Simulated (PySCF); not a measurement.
C₄H₁₂GeO₄: geometry relaxation

System: C₄H₁₂GeO₄, SMILES C[O][Ge]([O]C)([O]C)[O]C.
Method: PBE0-D3(BJ)/ma-def2-SVP geometry optimisation, gas phase (PySCF 2.14.0).

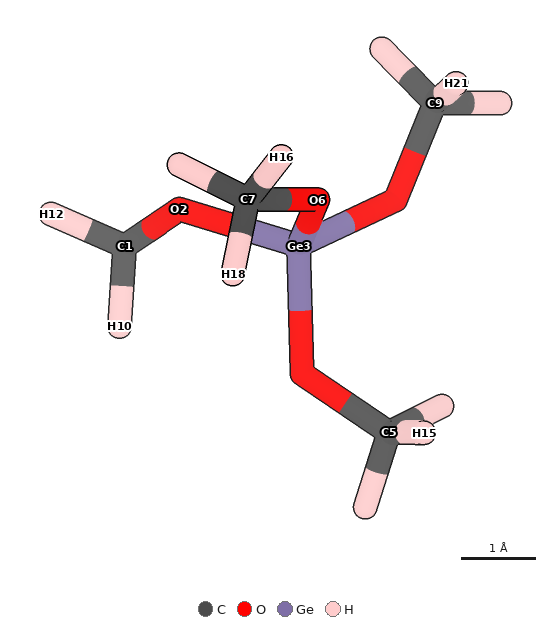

Figure 1. The input geometry (stick view, seen at a tilt; atoms are numbered from 1 in the order of the input). Sticks mark near contacts. Bond lengths as drawn: C–H 1.09 Å, C–O 1.42 Å and Ge–O 1.75 Å.

### The input
```
{"job": {"xc": "PBE0", "basis": "ma-def2-SVP", "d3": "d3bj", "grid": 1, "kind": "geom"}, "charge": 0, "multiplicity": 1}
C     -1.030001     0.011416     2.639330
O      0.072833     0.113640     1.749556
Ge    -0.004507    -0.002311     0.007014
O     -1.111757    -1.308052    -0.345034
C     -1.682106    -1.585752    -1.615894
O      1.642223    -0.204566    -0.541920
C      2.634181    -1.016568     0.069367
O     -0.627331     1.390417    -0.846113
C      0.076234     2.598714    -1.095180
H     -1.586090    -0.911371     2.473712
H     -1.706514     0.860398     2.526369
H     -0.607616     0.011521     3.645324
H     -2.182653    -0.707667    -2.023180
H     -2.408468    -2.382896    -1.453385
H     -0.922336    -1.921894    -2.323232
H      3.566868    -0.799098    -0.453053
H      2.740709    -0.778819     1.127458
H      2.394956    -2.076074    -0.035479
H     -0.561234     3.188992    -1.754943
H      0.252970     3.148488    -0.169266
H      1.031798     2.405367    -1.582395
```

The first line tells a small driver script what to run in PySCF; the rest is the geometry in Å.

Hardware: 1 CPU thread, shared host.

Launch command:
```bash
OMP_NUM_THREADS=1 python <driver script> task.json out
```

### What the program printed
```
step   0  E = -2536.24047760  max force = 0.016212
step   1  E = -2536.24279379  max force = 0.008731
step   2  E = -2536.24315460  max force = 0.002924
step   3  E = -2536.24324748  max force = 0.000614
step   4  E = -2536.24325427  max force = 0.000271
optimisation converged
```

### Trajectory as extended XYZ (Å, eV, eV/Å), 5 frames, from step=0 to step=4
```
21
Properties=species:S:1:pos:R:3:forces:R:3 step=0 energy=-69014.61868
C    -1.0300    0.0114    2.6393    0.7203   0.0473  -0.5830
O     0.0728    0.1136    1.7496   -0.1022   0.0451   0.3713
Ge   -0.0045   -0.0023    0.0070   -0.0087   0.0027  -0.0034
O    -1.1118   -1.3080   -0.3450   -0.2106  -0.2766  -0.1783
C    -1.6821   -1.5857   -1.6159    0.3582   0.1946   0.8337
O     1.6422   -0.2046   -0.5419    0.3683  -0.1463  -0.0610
C     2.6342   -1.0166    0.0694   -0.6480   0.5485  -0.3825
O    -0.6273    1.3904   -0.8461   -0.0385   0.3871  -0.1411
C     0.0762    2.5987   -1.0952   -0.4510  -0.8034   0.1487
H    -1.5861   -0.9114    2.4737   -0.2286  -0.3493  -0.0173
H    -1.7065    0.8604    2.5264   -0.2593   0.3075   0.0271
H    -0.6076    0.0115    3.6453   -0.0282   0.0007   0.3277
H    -2.1827   -0.7077   -2.0232   -0.2290   0.3119  -0.1865
H    -2.4085   -2.3829   -1.4534   -0.2322  -0.2300  -0.1070
H    -0.9223   -1.9219   -2.3232    0.2411  -0.1719  -0.2923
H     3.5669   -0.7991   -0.4531    0.3259  -0.0499  -0.0585
H     2.7407   -0.7788    1.1275    0.0913   0.0724   0.4154
H     2.3950   -2.0761   -0.0355   -0.0252  -0.4079  -0.0453
H    -0.5612    3.1890   -1.7549   -0.0726   0.2789  -0.1714
H     0.2530    3.1485   -0.1693    0.0594   0.2659   0.3096
H     1.0318    2.4054   -1.5824    0.3698  -0.0274  -0.2060
21
Properties=species:S:1:pos:R:3:forces:R:3 step=1 energy=-69014.68170
C    -0.9932    0.0757    2.5819   -0.1555  -0.0103   0.1858
O     0.1333    0.1802    1.7478    0.0757  -0.0217  -0.4490
Ge   -0.0064    0.0069   -0.0068    0.0106   0.0023  -0.0020
O    -1.1123   -1.3441   -0.2894    0.2701   0.3160   0.1771
C    -1.6512   -1.5919   -1.5636   -0.1103  -0.0752  -0.1976
O     1.6369   -0.2160   -0.6228   -0.4437   0.1242   0.0759
C     2.5541   -1.0498    0.0396    0.2159  -0.1219   0.0598
O    -0.6767    1.4055   -0.8582    0.0883  -0.4322   0.2020
C     0.0864    2.5688   -1.0562    0.0696   0.2386  -0.0719
H    -1.5605   -0.8546    2.4015    0.0312   0.0416  -0.0029
H    -1.6805    0.9334    2.4594    0.0361  -0.0333  -0.0066
H    -0.6365    0.0704    3.6248   -0.0261   0.0005  -0.0446
H    -2.1524   -0.7018   -1.9835    0.0245  -0.0361   0.0260
H    -2.3970   -2.3968   -1.4605    0.0315   0.0376  -0.0089
H    -0.8802   -1.9294   -2.2812   -0.0266   0.0170   0.0417
H     3.5402   -0.8970   -0.4290   -0.0445  -0.0205   0.0335
H     2.6374   -0.8099    1.1143   -0.0222  -0.0027  -0.0485
H     2.2898   -2.1190   -0.0608   -0.0087   0.0495   0.0008
H    -0.4892    3.2340   -1.7206    0.0415  -0.0238   0.0342
H     0.2726    3.1092   -0.1094   -0.0123  -0.0402  -0.0310
H     1.0592    2.3547   -1.5332   -0.0455  -0.0094   0.0263
21
Properties=species:S:1:pos:R:3:forces:R:3 step=2 energy=-69014.69152
C    -0.9783    0.1277    2.5757   -0.0660  -0.0218   0.0337
O     0.1421    0.2034    1.7232    0.0047   0.0198   0.1504
Ge   -0.0011    0.0083   -0.0115    0.0074  -0.0073   0.0111
O    -1.1102   -1.3214   -0.2747   -0.1070  -0.1128  -0.0340
C    -1.6568   -1.5981   -1.5443   -0.0222   0.0032  -0.0737
O     1.6212   -0.2386   -0.6233    0.1484  -0.0336  -0.0451
C     2.5383   -1.0906    0.0253    0.0506  -0.0378   0.0425
O    -0.6535    1.3902   -0.8655   -0.0530   0.1415  -0.0832
C     0.0941    2.5705   -1.0529    0.0468   0.0524  -0.0121
H    -1.5595   -0.7965    2.4093    0.0247   0.0455   0.0054
H    -1.6534    0.9937    2.4463    0.0376  -0.0313  -0.0064
H    -0.6146    0.1293    3.6152    0.0094   0.0044  -0.0362
H    -2.1622   -0.7158   -1.9753    0.0255  -0.0397   0.0215
H    -2.3987   -2.4034   -1.4263    0.0259   0.0240   0.0201
H    -0.8858   -1.9431   -2.2579   -0.0276   0.0161   0.0396
H     3.5244   -0.9460   -0.4435   -0.0379   0.0040   0.0034
H     2.6252   -0.8599    1.1018   -0.0120  -0.0110  -0.0489
H     2.2588   -2.1548   -0.0839   -0.0044   0.0502   0.0002
H    -0.4837    3.2356   -1.7137    0.0054  -0.0332   0.0194
H     0.2704    3.1021   -0.0996   -0.0130  -0.0367  -0.0329
H     1.0710    2.3678   -1.5265   -0.0434   0.0039   0.0253
21
Properties=species:S:1:pos:R:3:forces:R:3 step=3 energy=-69014.69405
C    -0.9698    0.1539    2.5806    0.0181  -0.0158  -0.0305
O     0.1490    0.2118    1.7231   -0.0071   0.0055   0.0057
Ge    0.0008    0.0078   -0.0154    0.0009   0.0043  -0.0009
O    -1.1265   -1.3148   -0.2701   -0.0063  -0.0040  -0.0080
C    -1.6763   -1.5991   -1.5376    0.0176   0.0181   0.0237
O     1.6258   -0.2582   -0.6271    0.0037  -0.0127   0.0021
C     2.5325   -1.1231    0.0211   -0.0189   0.0265  -0.0047
O    -0.6416    1.3945   -0.8810    0.0057   0.0099   0.0016
C     0.1093    2.5751   -1.0593   -0.0107  -0.0316   0.0034
H    -1.5587   -0.7647    2.4228   -0.0105  -0.0027   0.0057
H    -1.6348    1.0246    2.4453   -0.0009   0.0094  -0.0012
H    -0.5989    0.1605    3.6161    0.0046   0.0041   0.0088
H    -2.1811   -0.7200   -1.9711   -0.0056   0.0039  -0.0069
H    -2.4167   -2.4024   -1.4084   -0.0067  -0.0064   0.0030
H    -0.9073   -1.9485   -2.2484    0.0027  -0.0062  -0.0050
H     3.5184   -0.9855   -0.4469    0.0079  -0.0038  -0.0034
H     2.6183   -0.8963    1.0966    0.0029  -0.0035   0.0093
H     2.2399   -2.1814   -0.0930   -0.0057  -0.0070  -0.0025
H    -0.4669    3.2407   -1.7188   -0.0021   0.0068  -0.0046
H     0.2808    3.0993   -0.1030    0.0003   0.0032   0.0073
H     1.0860    2.3723   -1.5289    0.0101   0.0020  -0.0029
21
Properties=species:S:1:pos:R:3:forces:R:3 step=4 energy=-69014.69423
C    -0.9575    0.1822    2.5766    0.0065  -0.0087  -0.0056
O     0.1594    0.2217    1.7164   -0.0012   0.0015  -0.0111
Ge    0.0020    0.0083   -0.0203    0.0009   0.0009  -0.0002
O    -1.1393   -1.3050   -0.2621    0.0053   0.0087   0.0016
C    -1.6947   -1.5936   -1.5255    0.0064   0.0011   0.0065
O     1.6225   -0.2789   -0.6351   -0.0139  -0.0018   0.0030
C     2.5162   -1.1548    0.0155    0.0027   0.0097  -0.0055
O    -0.6290    1.3975   -0.8905    0.0066  -0.0119   0.0074
C     0.1310    2.5729   -1.0605   -0.0112  -0.0004  -0.0018
H    -1.5568   -0.7313    2.4286   -0.0063  -0.0019   0.0031
H    -1.6138    1.0588    2.4360    0.0001   0.0062  -0.0008
H    -0.5838    0.1938    3.6113    0.0003   0.0030   0.0028
H    -2.1987   -0.7156   -1.9622   -0.0030   0.0042  -0.0027
H    -2.4370   -2.3941   -1.3891   -0.0037  -0.0007   0.0003
H    -0.9298   -1.9495   -2.2377    0.0002  -0.0038  -0.0035
H     3.5057   -1.0288   -0.4489    0.0025  -0.0043   0.0003
H     2.6014   -0.9308    1.0918    0.0009  -0.0006   0.0058
H     2.2113   -2.2095   -0.1011   -0.0040  -0.0042  -0.0007
H    -0.4372    3.2452   -1.7205    0.0033   0.0034  -0.0010
H     0.3007    3.0925   -0.1012    0.0016   0.0020   0.0037
H     1.1091    2.3661   -1.5257    0.0061  -0.0025  -0.0017
```

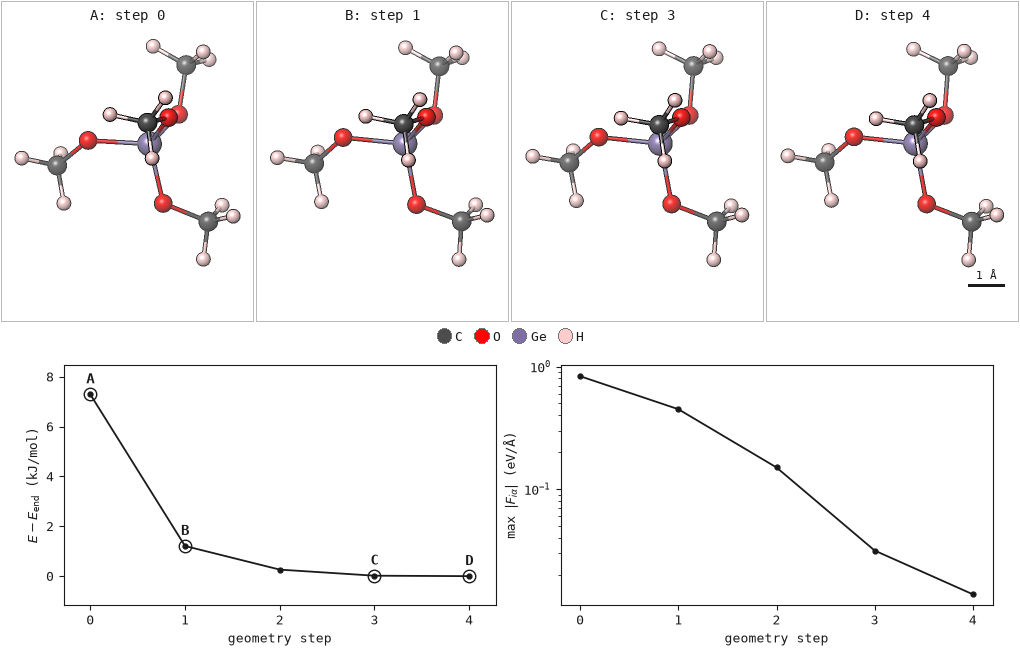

Figure 2. Frames of the relaxation (ball-and-stick view, seen at a tilt) above the curves, on which the letters mark them (steps are counted from 0).

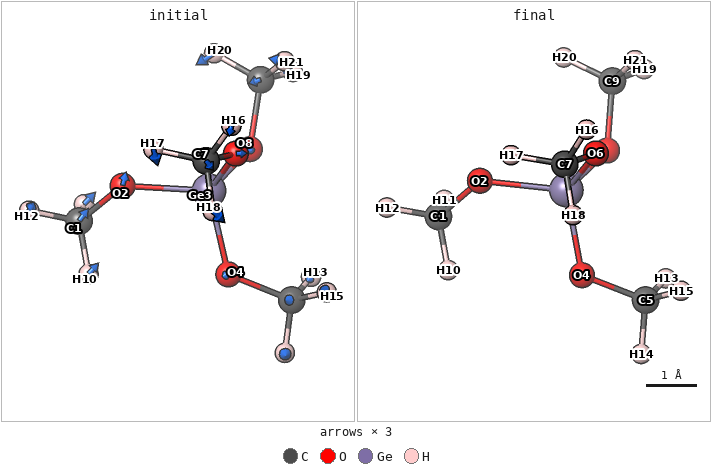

Figure 3. Before (left) and after (right) the relaxation, at one scale (ball-and-stick view, seen at a tilt). The blue arrows give the displacements, magnified 3 times. The atom that moves furthest after the best rigid fit is H20 (0.16 Å). By element the largest moves are H 0.16 Å, C 0.11 Å, O 0.10 Å, Ge 0.03 Å. Among the contacts that change: C1–H10 1.090 → 1.103 Å, C1–O2 1.421 → 1.410 Å, Ge3–O4 1.748 → 1.757 Å. Among the angles that change: Ge3–O8–C9 125.9° → 121.7°, Ge3–O4–C5 125.5° → 122.2°. Over 4 geometry steps the energy falls by 7.29 kJ/mol. Largest force component: 0.83 eV/Å at the start, 0.014 eV/Å at the end. (Atoms are counted from 1 in the order of the input.)

### Results in brief

```csv
quantity,value
outcome,converged
total energy,−2536.243254 hartree
dipole moment,0.08 D
point group,C1
wall time,2.6 min
peak memory,1.5 GiB
```

Hardware: one thread of Arm Neoverse V2. The machine was shared with other jobs.
